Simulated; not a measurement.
# Layer-resolved density of states of O/Ni(111)

The density of states of O/Ni(111), projected onto the atoms of each layer (PBE, 6 × 6 k-points in the plane). Symbols along the top name the layers, the dashed line is the Fermi level. The brightest or darkest 1 % of values share one colour.

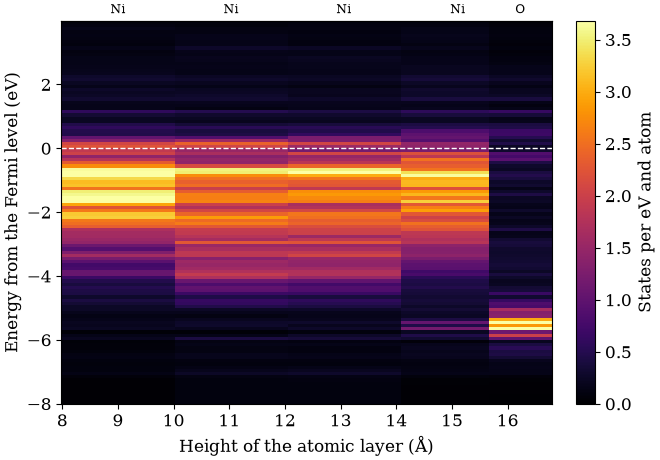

The filled O states in this window gather around −5.5 eV: 63 % of them lie within 0.75 eV of it. Within 1 eV of the Fermi level the Ni layer at 9.0 Å has the most states, 1.78 per eV and atom, and the O layer at 16.2 Å (one atom a cell, where full layers have four) the fewest, 0.46. There is one O atom to 21.5 Å² of surface. O sits on the upper face alone, in fcc hollows; whether it would rather sit elsewhere isn't told here. The lower face is bare.

Values given without a source come from calculations.

Run time: 97 s on 4 threads of AMD EPYC 9R45 (Zen 5), shared host (relaxation of atoms and DOS, PBE, spin-polarised, Ni16O, 17 atoms, k-mesh 6×6×1, cutoff 420 eV).
